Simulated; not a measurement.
# Bands of the GaP/InP superlattice, by material

A superlattice of GaP and InP along [001], 8 atomic planes of each, on a common in-plane lattice constant of 5.7584 Å (cubic cell); both have the zinc-blende structure. The atoms are relaxed. Colours compare each state's weight in a slice in the middle of either layer; small dots are states that lie mostly near the interfaces. Taken from an LDA calculation by the program (a plane-wave cutoff of 420 eV and 6 × 6 × 2 k-points). Zero is the highest filled state on the path.

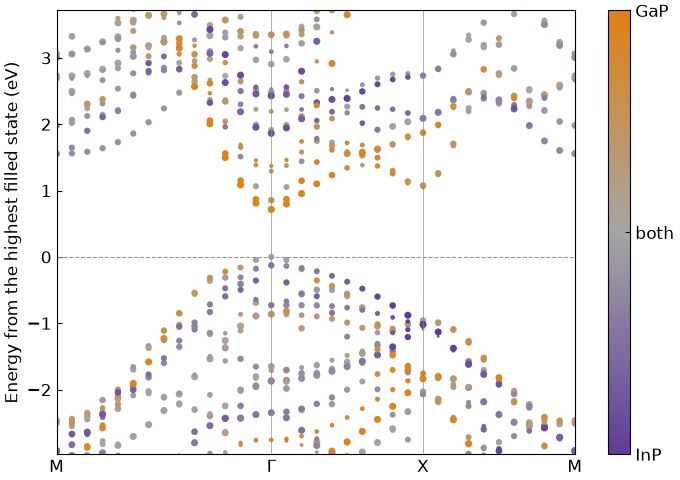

The highest filled state on the path, at Γ, lies on both; the lowest empty one, at Γ, lies mostly on GaP. The gap between them is 0.71 eV, which LDA as a rule makes too small. In layers this thin a light electron or hole spreads over both, even where the two crystals' own edges differ, so a shared edge doesn't show how they line up. The functional's gap error differs between the two materials, which can move close edges past each other. GaP is stretched in the plane: its atomic planes lie 13 % closer together than in a cubic crystal of that constant. InP is squeezed in the plane: its atomic planes lie 3 % farther apart than in a cubic crystal of that constant. Strain and the thinness of the layers move the edges, and states at Γ can stem from other points of the layers' own zones, since the long cell folds them together. The run has no spin–orbit coupling, which matters for In.

Cost of the run (SCF, states at listed k-points and DOS, LDA, InGaP2, 16 atoms, k-mesh 6×6×2, cutoff 420 eV, dense mesh 10×10×2): 91 s of wall time on 4 threads of Intel Xeon Platinum 8488C (Sapphire Rapids), shared host.
